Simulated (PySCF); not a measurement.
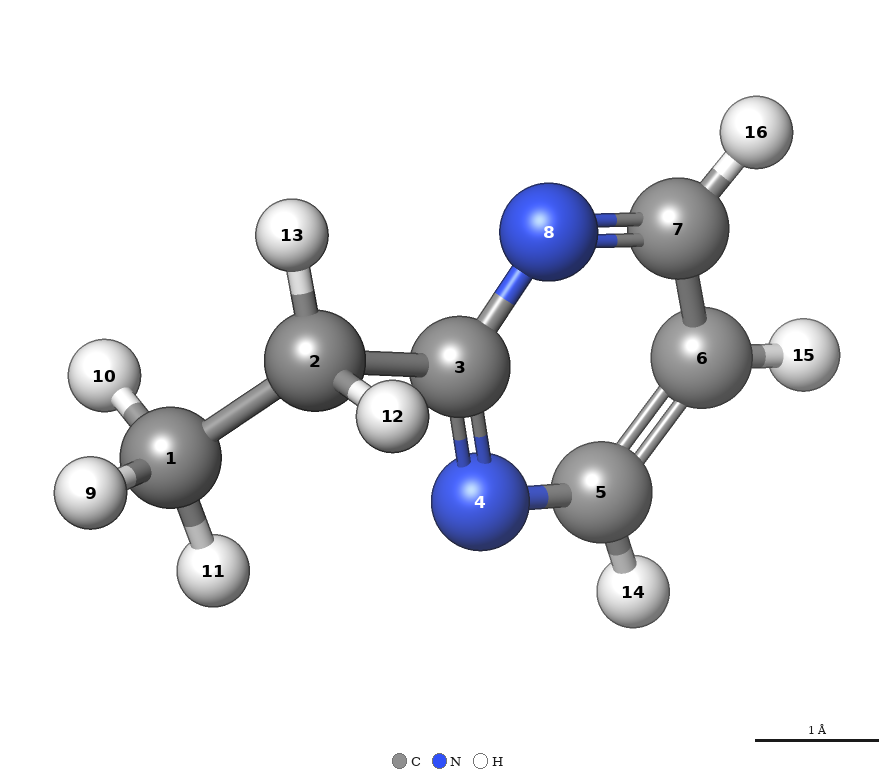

Numbered structure. Geometry: a frame of a GFN2-xTB molecular-dynamics simulation, not a minimum.

Give the bond lengths.

| bond | length (Å) | order |
| --- | --- | --- |
| C1–C2 | 1.503 | single |
| C1–H9 | 1.113 | single |
| C1–H10 | 1.086 | single |
| C1–H11 | 1.127 | single |
| C2–C3 | 1.529 | single |
| C2–H12 | 1.118 | single |
| C2–H13 | 1.074 | single |
| C3–N4 | 1.318 | aromatic |
| C3–N8 | 1.318 | aromatic |
| N4–C5 | 1.314 | aromatic |
| C5–C6 | 1.372 | aromatic |
| C5–H14 | 1.084 | single |
| C6–C7 | 1.374 | aromatic |
| C6–H15 | 1.051 | single |
| C7–N8 | 1.343 | aromatic |
| C7–H16 | 1.012 | single |

Time and hardware: the PBE0/pcSseg-1 NMR shielding run behind this (16 atoms in its input) took 67 s of wall time on one thread (processor not recorded).
